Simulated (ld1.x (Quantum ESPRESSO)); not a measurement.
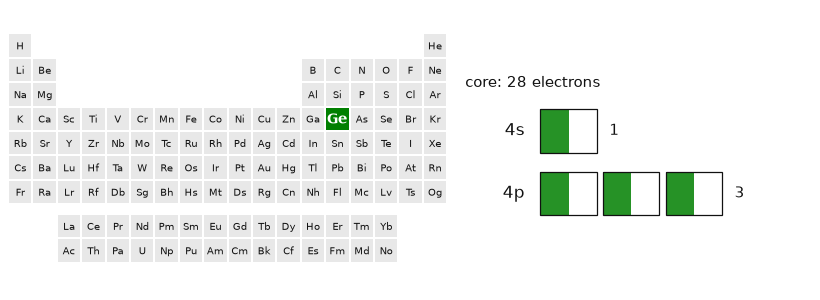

Fig. 1: Left, the place of germanium in the periodic table; right, the valence shells of the reference configuration: a box for each of the 2l + 1 orbitals, shaded by the share of the shell that is filled, with the electron count at the right.

# Pseudopotential generation for Ge

- system: germanium (Ge, Z = 32), core [Ar] 3d10, reference valence 4s1 4p3, valence charge 4.
- method: PAW potential, LDA (PZ), scalar-relativistic, made with ld1.x (Quantum ESPRESSO) 7.5

## The input
```
 &input
   title='Ge', zed=32., rel=1, dft='PZ', iswitch=3,
   config='[Ar] 3d10 4s1 4p3 4d-2',
   nld=3, rlderiv=2.90, eminld=-3.0, emaxld=5.0, deld=0.02
 /
 &inputp
   pseudotype=3, lpaw=.true., tm=.true., lloc=-2, rcloc=2.05,
   nlcc=.true., new_core_ps=.true.,
   which_augfun='GAUSS', rmatch_augfun=1.00,
   file_pseudopw='Ge.UPF', file_wfcaegen='ae.wfc', file_wfcncgen='nc.wfc', file_beta='beta', file_chi='chi', file_wfcusgen='us.wfc'
 /
5
4S  1  0   1.00   0.00  1.40  1.80  0.0
4S  1  0   0.00   2.80  1.40  1.80  0.0
4P  2  1   3.00   0.00  2.30  2.65  0.0
4P  2  1   0.00   2.55  2.30  2.65  0.0
4D  3  2  -2.00   0.45  1.90  2.10  0.0
 &test
   configts(1)='4s1 4p3'
 /
```

Hardware: 1 CPU thread, shared host.

Run as:
```bash
ld1.x < Ge.in > Ge.out
```

## Log
```
     Program LD1 v.7.5

     !!!!!!!!!!!!!!!!!!! WARNING !!!!!!!!!!!!!!!!!!!!!!!
     Message from routine ld1_readin:
     US requires at least two energies per channel 4D
     !!!!!!!!!!!!!!!!!!!!!!!!!!!!!!!!!!!!!!!!!!!!!!!!!!!
     --------------------------- All-electron run ----------------------------

     Ge
     scalar relativistic calculation

     atomic number is 32.00
     dft =PZ   lsd =0 sic =0 latt =0  beta=0.20 tr2=1.0E-14
     Exchange-correlation= PZ
                           (   1   1   0   0   0   0   0)
     mesh =1207 r(mesh) = 100.41023 a.u. xmin = -7.00 dx = 0.01250
     1 Ry =  13.60569312 eV, c = 137.03599908

     n l     nl                  e(Ry)          e(Ha)          e(eV)
     1 0     1S 1( 2.00)      -804.2924      -402.1462    -10942.9561
     2 0     2S 1( 2.00)      -100.7796       -50.3898     -1371.1757
     2 1     2P 1( 6.00)       -88.1824       -44.0912     -1199.7825
     3 0     3S 1( 2.00)       -12.4583        -6.2292      -169.5045
     3 1     3P 1( 6.00)        -8.6100        -4.3050      -117.1448
     3 2     3D 1(10.00)        -2.2985        -1.1492       -31.2726
     4 0     4S 1( 1.00)        -0.9492        -0.4746       -12.9141
     4 1     4P 1( 3.00)        -0.3475        -0.1738        -4.7285

     final scf error:  6.8E-15 reached in  23 iterations

     Etot =   -4191.201276 Ry,   -2095.600638 Ha,  -57024.198376 eV

     Ekin =    4265.507983 Ry,    2132.753992 Ha,   58035.192632 eV
     Encl =  -10103.847500 Ry,   -5051.923750 Ha, -137469.848445 eV
     Eh   =    1800.042420 Ry,     900.021210 Ha,   24490.824776 eV
     Exc  =    -152.904179 Ry,     -76.452090 Ha,   -2080.367338 eV

     normalization and overlap integrals

     s(1S/1S) =  1.000000  <r> =   0.0471  <r2> =    0.0030  r(max) =   0.0309
     s(2S/2S) =  1.000000  <r> =   0.2104  <r2> =    0.0522  r(max) =   0.1754
     s(2P/2P) =  1.000000  <r> =   0.1839  <r2> =    0.0414  r(max) =   0.1418
     s(3S/3S) =  1.000000  <r> =   0.6254  <r2> =    0.4514  r(max) =   0.5402
     s(3P/3P) =  1.000000  <r> =   0.6477  <r2> =    0.4943  r(max) =   0.5402
     s(3D/3D) =  1.000000  <r> =   0.7349  <r2> =    0.6926  r(max) =   0.5012
     s(4S/4S) =  1.000000  <r> =   2.0721  <r2> =    4.9610  r(max) =   1.7062
     s(4P/4P) =  1.000000  <r> =   2.7686  <r2> =    9.1034  r(max) =   2.1367

     ------------------------ End of All-electron run ------------------------

     --------------------- Generating PAW atomic setup --------------------

      Generating local potential from pseudized AE potential:
      Matching radius rcloc =   2.0500
      Enforcing V''(0)=0 (lloc=-2)

      Local pseudo, rcloc= 2.032 Estimated cut-off energy=     7.57 Ry

      Computing core charge for nlcc:

       r > 1.41 : true rho core
      Core charge pseudized with two Bessel functions
      Integrated core pseudo-charge :   8.29
      Wfc-us  4S rcutus= 1.794  Estimated cut-off energy=    14.02 Ry
      Wfc-us  4S rcutus= 1.794  Estimated cut-off energy=    22.61 Ry
      Wfc-us  4P rcutus= 2.676  Estimated cut-off energy=    10.81 Ry
      Wfc-us  4P rcutus= 2.676  Estimated cut-off energy=    22.35 Ry
      Wfc-us  4D rcutus= 2.084  Estimated cut-off energy=    23.99 Ry

     Required augmentation: GAUSS   radius:    1.000000
     Message from routine us2paw:
     GAUSS augmentation functions are ususally harder than BESSEL; use BESSEL instead unless you have discontinuity in local potential

 %%%%%%%%%%%%%%%%%%%%%%%%%%%%%%%%%%%%%%%%%%%%%%%%%%%%%%%%%%%%%%%%%%%%%%%%%%%%%%
     Error in routine new_paw_hamiltonian (1):
     negative rho
 %%%%%%%%%%%%%%%%%%%%%%%%%%%%%%%%%%%%%%%%%%%%%%%%%%%%%%%%%%%%%%%%%%%%%%%%%%%%%%

     stopping ...
```

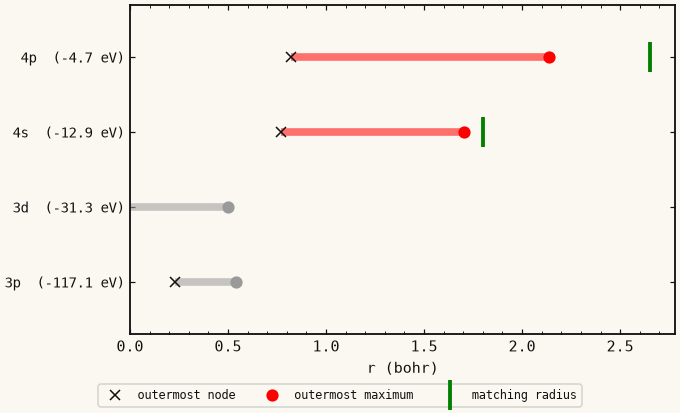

Fig. 2: Outer shells of the all-electron reference atom: each bar runs from the outermost node (or the nucleus) to the outermost maximum of u(r); the tick is the radius chosen for the pseudo-wave. Shells without a tick have no pseudo-wave of their own. Levels, nodes and maxima are from ld1.x, scalar-relativistic.

- Radii against the shells: 4s: 1.80 bohr, outside the maximum; 4p: 2.65 bohr, outside the maximum.

## Outcome

| quantity | value |
| --- | --- |
| outcome | ended with an error |
| wall time | 0.76 s |

## Diagnosis

The generator stopped with the message “new_paw_hamiltonian: negative rho”. In words: the spherical valence density built from the smooth waves and the augmentation charge turned negative at some radius.
